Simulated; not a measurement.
SiF3: geometry relaxation

SiF3, multiplicity 2, computed with r2SCAN/def2-SVP, UKS.

Figures and captions count atoms from 1; the log counts them from 0 in places.

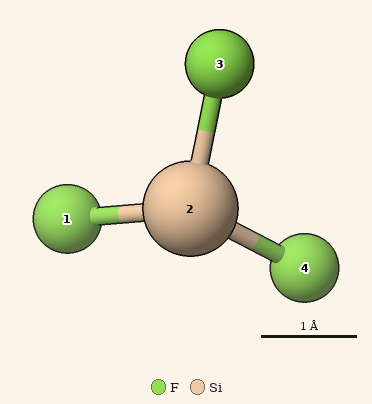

**Figure 1.** The input geometry (ball-and-stick view, seen at a tilt; atoms are numbered from 1 in the order of the input).

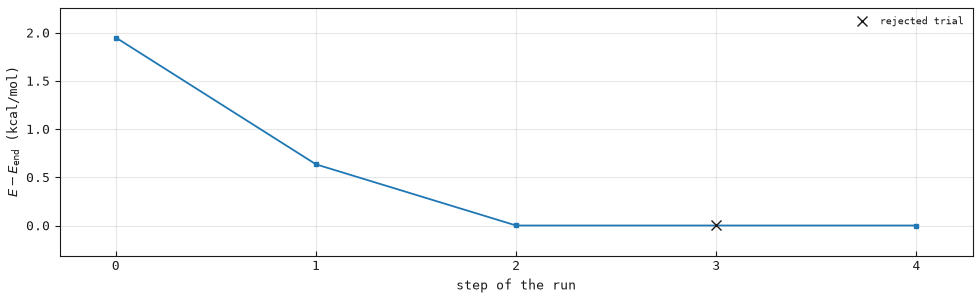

**Figure 2.** Progress of the relaxation, step by step (the first geometry is step 0 here and step 1 in the log).

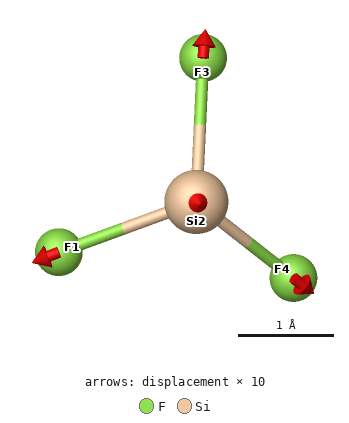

**Figure 3.** The starting structure with the displacements as red arrows, magnified 10 times (ball-and-stick view, seen at a tilt). The two geometries are laid on each other by the best rigid fit. Over 4 geometry steps the energy falls by 1.95 kcal/mol. Largest force component: 1.7 eV/Å at the start, 0.00018 eV/Å at the end. The line search rejected the trial step at point 3 (counted from 0) and went back. The largest moves after the best rigid fit, 0.031 Å, are those of F1, F3 and F4. Largest moves by element: F 0.031 Å, Si 0.021 Å. Among the contacts that change: F1–Si2 1.573 → 1.611 Å. (Atoms are counted from 1 in the order of the input.)

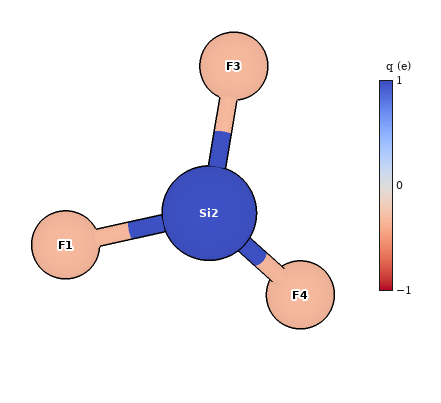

**Figure 4.** Mulliken charges, as the colour of each atom (ball-and-stick view, seen at a tilt; atoms are numbered from 1 in the order of the input). By element: F −0.32 and Si +0.97 e.

The input and output of the run follow.

### Input file
```yaml
crystal:
  periodic: [false, false, false]
  atoms:
    - symbol: F
      position_ang: [-0.447100, -0.082200, 1.491300]
    - symbol: Si
      position_ang: [0.040700, 0.001700, -0.001800]
    - symbol: F
      position_ang: [-0.597100, 1.281400, -0.657200]
    - symbol: F
      position_ang: [-0.495900, -1.263300, -0.767200]
basis:
  gaussian:
    orbitals: def2-SVP
magnetization:
  spin_polarized: true
  initial_magnetization: 1
hamiltonian:
  xc: {name: r2SCAN}
relax: {}
```

Run as:
```bash
dft run input.yaml --threads 1 --pin off --max-ram 3480MiB --events-out events.jsonl --progress --plain --runs-dir runs
```

### Log
```
The last accepted step is kept in runs//last_step.txt (removed where the run ends without a failure and the disk answers)
Functional definition: r2SCAN
  name "r2SCAN"
  parameter k0 = 0.174
  parameter k1 = 0.065
  parameter a1 = 4.9479
  exchange = r2scan_x(k0 = k0, k1 = k1, a1 = a1)
  correlation = r2scan_c
640 factors; their error is unknown
mean field evaluation 1: about -16014.7722 eV, gradient 3.5e1 eV
mean field evaluation 2: about -16007.4297 eV, gradient 6.0e1 eV
mean field evaluation 4: about -16018.3812 eV, gradient 4.3e-1 eV
mean field evaluation 8: about -16018.3330 eV, gradient 2.4e-2 eV
mean field -16018.33295908 eV, -588.6628786301 hartree, gradient 1.8e-5 eV, S^2 0.751561; 0 other end points of the search recorded, 0 dependent functions left out
the calculation of the forces begins
reference -16018.33296800 eV, -588.6628789581 hartree; 21, 20 occupied and 39, 40 virtual orbitals, 640 factors
relax step   1: F+E_penalty+E_count = -16018.33295908 eV  Δ(F+E_penalty+E_count) = +0.000e0 eV  max|allowed force component| = 1.704e0 eV/Å  Δτ_max = 0.0000 Å  (26 SCF iters, accepted)
these checks for a lower state are left out or cut short: starts, cluster_reference, orbital_swaps, neighbouring_geometries, increment
640 factors; their error is unknown
mean field evaluation 16: about -16018.4390 eV, gradient 7.3e-3 eV
mean field -16018.38999563 eV, -588.6649746846 hartree, gradient 8.0e-5 eV, S^2 0.751629; 0 other end points of the search recorded, 0 dependent functions left out
the calculation of the forces begins
reference -16018.39000445 eV, -588.6649750087 hartree; 21, 20 occupied and 39, 40 virtual orbitals, 640 factors
relax step   2: F+E_penalty+E_count = -16018.38999563 eV  Δ(F+E_penalty+E_count) = -5.704e-2 eV  max|allowed force component| = 9.676e-1 eV/Å  Δτ_max = 0.0134 Å  (27 SCF iters, accepted)
these checks for a lower state are left out or cut short: starts, cluster_reference, orbital_swaps, neighbouring_geometries, increment
640 factors; their error is unknown
mean field -16018.41751095 eV, -588.6659858540 hartree, gradient 8.0e-5 eV, S^2 0.751733; 0 other end points of the search recorded, 0 dependent functions left out
the calculation of the forces begins
reference -16018.41751962 eV, -588.6659861725 hartree; 21, 20 occupied and 39, 40 virtual orbitals, 640 factors
relax step   3: F+E_penalty+E_count = -16018.41751095 eV  Δ(F+E_penalty+E_count) = -2.752e-2 eV  max|allowed force component| = 1.538e-2 eV/Å  Δτ_max = 0.0174 Å  (26 SCF iters, accepted)
these checks for a lower state are left out or cut short: starts, cluster_reference, orbital_swaps, neighbouring_geometries, increment
640 factors; their error is unknown
mean field -16018.41749976 eV, -588.6659854427 hartree, gradient 8.4e-5 eV, S^2 0.751731; 0 other end points of the search recorded, 0 dependent functions left out
the calculation of the forces begins
reference -16018.41750843 eV, -588.6659857615 hartree; 21, 20 occupied and 39, 40 virtual orbitals, 640 factors
relax step   4: F+E_penalty+E_count = -16018.41749976 eV  Δ(F+E_penalty+E_count) = +1.119e-5 eV  max|allowed force component| = 1.907e-2 eV/Å  Δτ_max = 0.0017 Å  (21 SCF iters, rejected (line search))
these checks for a lower state are left out or cut short: starts, cluster_reference, orbital_swaps, neighbouring_geometries, increment
640 factors; their error is unknown
mean field evaluation 32: about -16018.4175 eV, gradient 2.6e-5 eV
mean field -16018.41751617 eV, -588.6659860458 hartree, gradient 2.6e-5 eV, S^2 0.751732; 0 other end points of the search recorded, 0 dependent functions left out
the calculation of the forces begins
reference -16018.41752484 eV, -588.6659863644 hartree; 21, 20 occupied and 39, 40 virtual orbitals, 640 factors
relax step   5: F+E_penalty+E_count = -16018.41751617 eV  Δ(F+E_penalty+E_count) = -5.218e-6 eV  max|allowed force component| = 1.778e-4 eV/Å  Δτ_max = 0.0006 Å  (21 SCF iters, accepted)
640 factors; their error is unknown
mean field -16018.41751617 eV, -588.6659860458 hartree, gradient 2.6e-5 eV, S^2 0.751732; 1 other end points of the search recorded, 0 dependent functions left out
the calculation of the forces begins
reference -16018.41752484 eV, -588.6659863644 hartree; 21, 20 occupied and 39, 40 virtual orbitals, 640 factors
Total energy: -16018.41752484 eV, -588.6659863644 hartree
Atom 0 at    -0.452569    -0.083745     1.521627 Å, force     0.000059     0.000005    -0.000176 eV/Å
Atom 1 at     0.061218     0.002558    -0.002637 Å, force    -0.000178    -0.000001     0.000039 eV/Å
Atom 2 at    -0.605660     1.307800    -0.670832 Å, force     0.000066    -0.000144     0.000060 eV/Å
Atom 3 at    -0.502389    -1.289013    -0.783058 Å, force     0.000052     0.000140     0.000077 eV/Å
Dipole moment:     0.282278     0.011754    -0.012233 e Å
```

### Trajectory as extended XYZ (Å, eV, eV/Å), 5 frames, from step=1 to step=5
```
4
Properties=species:S:1:pos:R:3:forces:R:3 step=1 energy=-16018.33296
F    -0.4471   -0.0822    1.4913   -0.5034  -0.0821   1.4356
Si    0.0407    0.0017   -0.0018    1.7037   0.0705  -0.0709
F    -0.5971    1.2814   -0.6572   -0.6489   1.2303  -0.6296
F    -0.4959   -1.2633   -0.7672   -0.5514  -1.2187  -0.7351
4
Properties=species:S:1:pos:R:3:forces:R:3 step=2 energy=-16018.39000
F    -0.4491   -0.0829    1.5046   -0.2868  -0.0456   0.7893
Si    0.0485    0.0020   -0.0021    0.9676   0.0401  -0.0392
F    -0.6004    1.2930   -0.6632   -0.3672   0.6765  -0.3460
F    -0.4983   -1.2745   -0.7742   -0.3136  -0.6710  -0.4041
4
Properties=species:S:1:pos:R:3:forces:R:3 step=3 energy=-16018.41751
F    -0.4528   -0.0837    1.5215    0.0050   0.0004  -0.0048
Si    0.0618    0.0026   -0.0027   -0.0154  -0.0006   0.0011
F    -0.6058    1.3077   -0.6708    0.0053  -0.0035   0.0017
F    -0.5026   -1.2889   -0.7830    0.0050   0.0037   0.0020
4
Properties=species:S:1:pos:R:3:forces:R:3 step=4 energy=-16018.41750 accepted=F
F    -0.4522   -0.0838    1.5221   -0.0066  -0.0001  -0.0026
Si    0.0601    0.0025   -0.0026    0.0191   0.0008  -0.0011
F    -0.6053    1.3083   -0.6711   -0.0062  -0.0030   0.0017
F    -0.5020   -1.2895   -0.7834   -0.0064   0.0024   0.0019
4
Properties=species:S:1:pos:R:3:forces:R:3 step=5 energy=-16018.41752
F    -0.4526   -0.0837    1.5216    0.0001   0.0000  -0.0002
Si    0.0612    0.0026   -0.0026   -0.0002   0.0000   0.0000
F    -0.6057    1.3078   -0.6708    0.0001  -0.0001   0.0001
F    -0.5024   -1.2890   -0.7831    0.0001   0.0001   0.0001
```

### Key numbers

```tsv
quantity	value
outcome	converged
total energy	−588.665986 hartree
basis functions	60
largest force	0.000 eV/Å
⟨S²⟩	0.752
SCF solution under orbital rotations	stable
dipole moment	1.36 D
hardware	1 thread of Arm Neoverse V2, 24 GiB of memory available, shared host
wall time	26 s
peak memory	0.15 GiB
```
